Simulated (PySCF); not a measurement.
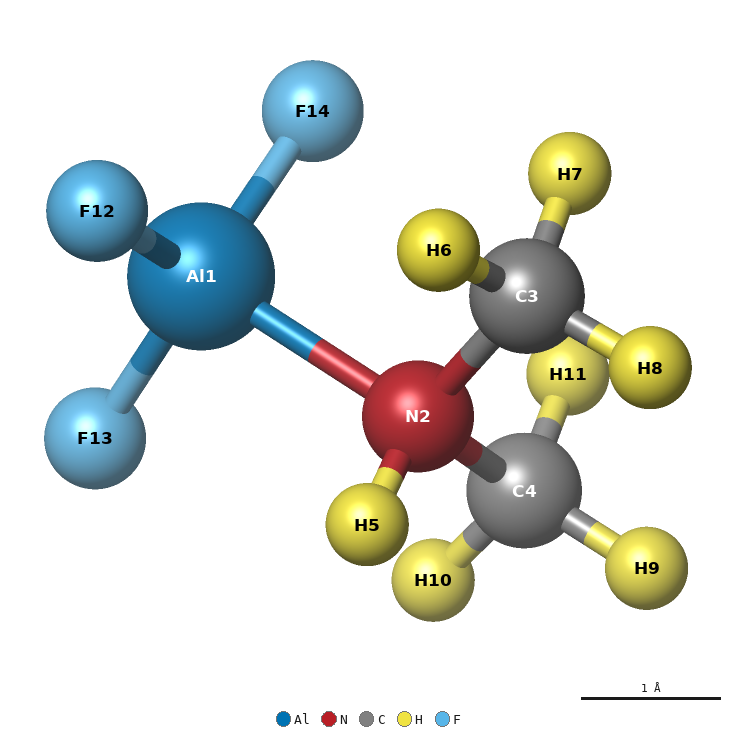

The view is orthographic, and the bar gives the scale. The geometry was computed by an optimisation with PBE0-D3(BJ)/def2-SVP. No frequency run is at hand to confirm it as a minimum.

Reconstruct the coordinates (Å) as seen: x to the right, y up, z towards the viewer, origin at the mean of the atomic positions.

```xyz
14
C2H7AlF3N
Al  -1.57   0.62  -0.42
N    0.00  -0.39   0.27
C    0.79   0.48   1.16
C    0.77  -0.92  -0.86
H   -0.37  -1.17   0.82
H    0.15   0.81   1.99
H    1.10   1.37   0.59
H    1.68  -0.04   1.55
H    1.65  -1.49  -0.52
H    0.11  -1.57  -1.46
H    1.09  -0.08  -1.49
F   -2.32   1.10   0.99
F   -2.33  -0.55  -1.33
F   -0.76   1.82  -1.27
```

Cost: the PBE0-D3(BJ)/def2-SVP geometry optimisation behind this (14 atoms in its input) took 3.1 min of wall time on one thread of Intel Xeon at 2.7 GHz, with a peak memory of 0.58 GiB. The host was shared, so the time is rough.
